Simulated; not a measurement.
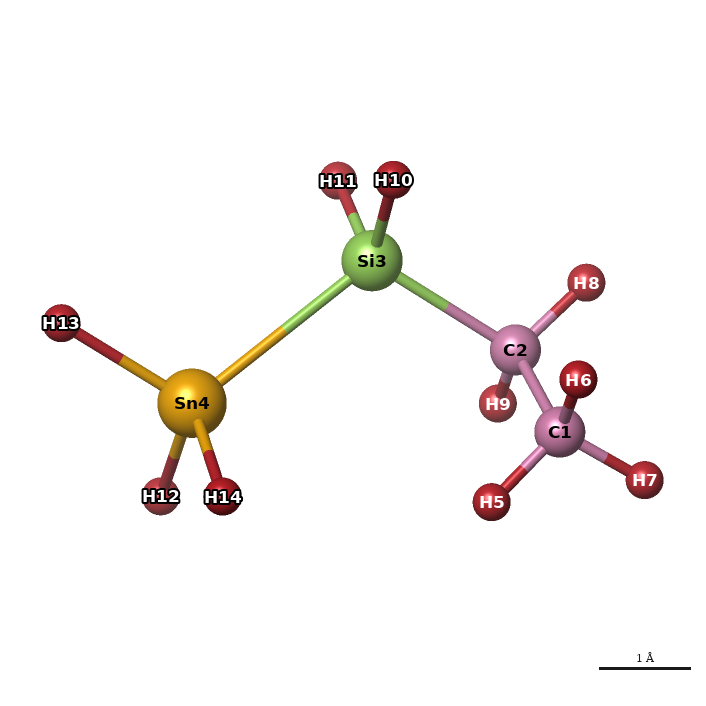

The view is orthographic, and the bar gives the scale. Computed geometry: PBE-D4/def2-SVP optimisation. No frequency run is at hand to confirm it as a minimum.

Write Cartesian coordinates in Å in the frame of the picture: x to the right, y up, z towards the viewer, origin at the mean of the atomic positions.

```xyz
14
C2H10SiSn
C    1.75  -0.69   0.46
C    1.26   0.21  -0.68
Si  -0.32   1.20  -0.28
Sn  -2.31  -0.37   0.24
H    1.00  -1.47   0.72
H    1.96  -0.11   1.38
H    2.69  -1.22   0.18
H    2.04   0.96  -0.96
H    1.07  -0.38  -1.60
H   -0.08   2.09   0.91
H   -0.69   2.08  -1.45
H   -2.65  -1.40  -1.11
H   -3.75   0.51   0.61
H   -1.97  -1.40   1.59
```

The calculation behind this (14 atoms in its input) took 15 s (wall time) on 2 threads of AMD EPYC 7R13. The host was shared with other jobs. The program was a development build.
